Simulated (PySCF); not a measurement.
# What a change does: NMR shielding calculation on C3H8Si

System: C3H8Si.
Method of run 1: GIAO PBE0/6-31G* NMR shielding, non-relativistic, gas phase (PySCF 2.14.0).

The geometry comes from this level: PBE0-D3(BJ)/def2-SVP. Text and figures count atoms from 1; the logs count them from 0 in places.

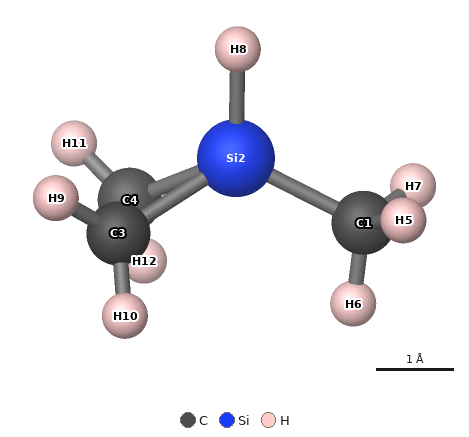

Fig. 1: The structure as given in the input (ball-and-stick view, seen at a tilt; atoms are numbered from 1 in the order of the input).

Input, run 1:
```
{"job": {"kind": "nmr", "xc": "PBE0", "basis": "6-31G*", "pop": true}, "charge": 0, "multiplicity": 1}
C      1.736717    -0.068367    -0.708998
Si     0.378370    -0.191277     0.569453
C     -1.354442    -0.634062     0.062732
C     -1.150026     0.855498     0.415390
H      2.284176    -1.018360    -0.804941
H      1.301664     0.178163    -1.689205
H      2.461023     0.718307    -0.447177
H      0.816072    -0.582271     1.935626
H     -1.985896    -1.213119     0.745611
H     -1.565418    -0.862359    -0.988476
H     -1.656549     1.220315     1.315941
H     -1.223540     1.566828    -0.415506
```

The first line tells a small driver script what to run in PySCF; the rest is the geometry in Å.

Launched with:
```bash
OMP_NUM_THREADS=1 python <driver script> task.json out
```

Hardware: 1 CPU thread, shared host.

Output (run 1):
```
coarse grid: 9848 points
cycle   1  E = -408.2856466004  dE =  2.188e-01  |g| = 4.580e-01  |ddm| = 2.895e+00
cycle   2  E = -408.2505270698  dE =  3.512e-02  |g| = 5.717e-01  |ddm| = 1.027e+00
cycle   3  E = -408.3430881239  dE = -9.256e-02  |g| = 5.152e-02  |ddm| = 6.227e-01
cycle   4  E = -408.3437547847  dE = -6.667e-04  |g| = 2.107e-02  |ddm| = 7.334e-02
cycle   5  E = -408.3438753612  dE = -1.206e-04  |g| = 2.975e-03  |ddm| = 2.108e-02
cycle   6  E = -408.3438781583  dE = -2.797e-06  |g| = 4.723e-04  |ddm| = 4.584e-03
final grid: 88528 points
cycle   7  E = -408.3012301713  dE = -1.210e-05  |g| = 6.921e-03  |ddm| = 1.422e-02
cycle   8  E = -408.3012231030  dE =  7.068e-06  |g| = 8.628e-03  |ddm| = 1.424e-02
cycle   9  E = -408.3012433367  dE = -2.023e-05  |g| = 5.783e-04  |ddm| = 8.214e-03
cycle  10  E = -408.3012434306  dE = -9.391e-08  |g| = 1.393e-04  |ddm| = 7.280e-04
cycle  11  E = -408.3012434358  dE = -5.170e-09  |g| = 2.395e-05  |ddm| = 1.363e-04
cycle  12  E = -408.3012434360  dE = -1.664e-10  |g| = 4.423e-06  |ddm| = 3.523e-05
converged SCF energy = -408.3012434360

GIAO shielding tensors (ppm)
atom      isotropic    diamagn.    paramagn.     s11        s22        s33       span
  0 C      201.078     250.954     -49.877    192.800    199.936    210.497     17.697
  1 Si     514.038     884.147    -370.109    404.930    420.108    717.076    312.145
  2 C      199.021     252.947     -53.927    178.150    194.612    224.300     46.150
  3 C      199.268     252.998     -53.730    178.126    195.120    224.558     46.432
  4 H       31.506      29.193       2.314     26.680     28.960     38.878     12.198
  5 H       32.491      30.390       2.101     26.871     30.604     39.997     13.126
  6 H       31.464      29.233       2.231     26.585     29.019     38.788     12.203
  7 H       28.656      30.007      -1.351     23.107     26.501     36.361     13.255
  8 H       31.442      29.989       1.453     26.094     27.322     40.911     14.817
  9 H       31.509      30.702       0.807     26.715     27.846     39.967     13.252
 10 H       31.426      29.987       1.439     26.072     27.318     40.888     14.817
 11 H       31.534      30.740       0.794     26.740     27.866     39.996     13.256
```

For run 2 the input was changed thus:
```diff
-"basis": "6-31G*"
+"basis": "IGLO-III"
```

Predict how the results change.

The total energy of run 2 is 51.5 kcal/mol lower, which measures the change of settings and not a stability. The HOMO goes from −6.39 to −6.57 eV. The LUMO goes from 1.39 to 0.79 eV. The dipole moment goes from 0.75 to 0.86 D. Of all shieldings, the largest change is that of Si2, by −54.1 ppm. The number of SCF iterations is the same. The basis functions go from 76 to 229.

Output (run 2):
```
coarse grid: 9848 points
cycle   1  E = -408.3208555498  dE =  1.897e-01  |g| = 4.847e-01  |ddm| = 2.261e+00
cycle   2  E = -408.2763855347  dE =  4.447e-02  |g| = 6.237e-01  |ddm| = 7.373e-01
cycle   3  E = -408.3792685382  dE = -1.029e-01  |g| = 6.407e-02  |ddm| = 4.597e-01
cycle   4  E = -408.3801093451  dE = -8.408e-04  |g| = 3.148e-02  |ddm| = 6.260e-02
cycle   5  E = -408.3803626109  dE = -2.533e-04  |g| = 5.006e-03  |ddm| = 2.156e-02
cycle   6  E = -408.3803684001  dE = -5.789e-06  |g| = 8.039e-04  |ddm| = 4.327e-03
final grid: 88528 points
cycle   7  E = -408.3832408645  dE = -6.232e-05  |g| = 7.240e-03  |ddm| = 3.777e-02
cycle   8  E = -408.3832329033  dE =  7.961e-06  |g| = 8.993e-03  |ddm| = 9.959e-03
cycle   9  E = -408.3832532593  dE = -2.036e-05  |g| = 6.961e-04  |ddm| = 5.821e-03
cycle  10  E = -408.3832533562  dE = -9.695e-08  |g| = 3.784e-04  |ddm| = 7.135e-04
cycle  11  E = -408.3832533937  dE = -3.743e-08  |g| = 4.455e-05  |ddm| = 2.480e-04
cycle  12  E = -408.3832533941  dE = -4.503e-10  |g| = 6.515e-06  |ddm| = 4.052e-05
converged SCF energy = -408.3832533941

GIAO shielding tensors (ppm)
atom      isotropic    diamagn.    paramagn.     s11        s22        s33       span
  0 C      191.755     249.183     -57.427    181.426    190.261    203.578     22.152
  1 Si     459.974     891.182    -431.208    343.938    354.517    681.468    337.529
  2 C      190.667     251.593     -60.926    168.842    186.119    217.039     48.197
  3 C      190.928     251.597     -60.669    168.785    186.674    217.326     48.541
  4 H       30.857      28.287       2.570     26.236     28.276     38.058     11.822
  5 H       31.885      30.039       1.845     26.765     29.801     39.088     12.322
  6 H       30.816      28.319       2.497     26.140     28.347     37.962     11.822
  7 H       28.144      30.187      -2.044     22.693     26.018     35.719     13.026
  8 H       30.954      30.574       0.380     25.713     26.845     40.305     14.592
  9 H       31.036      31.162      -0.126     26.267     27.513     39.328     13.061
 10 H       30.935      30.546       0.389     25.688     26.834     40.283     14.595
 11 H       31.061      31.181      -0.120     26.293     27.537     39.352     13.059
```

The two runs side by side:

```tsv
quantity	run 1	run 2
outcome	converged	converged
total energy (hartree)	−408.301243	−408.383253
HOMO (eV)	−6.39	−6.57
LUMO (eV)	1.39	0.79
dipole moment (D)	0.75	0.86
shielding of C1 (ppm)	201.1	191.8
shielding of Si2 (ppm)	514.0	460.0
shielding of C3 (ppm)	199.0	190.7
shielding of C4 (ppm)	199.3	190.9
shielding of H5 (ppm)	31.5	30.9
shielding of H6 (ppm)	32.5	31.9
shielding of H7 (ppm)	31.5	30.8
SCF iterations	12	12
basis functions	76	229
wall time (shared host)	4.3 s	17 s
```

Hardware used for the timed runs behind this: one thread of Arm Neoverse V2. The machines were shared with other jobs.
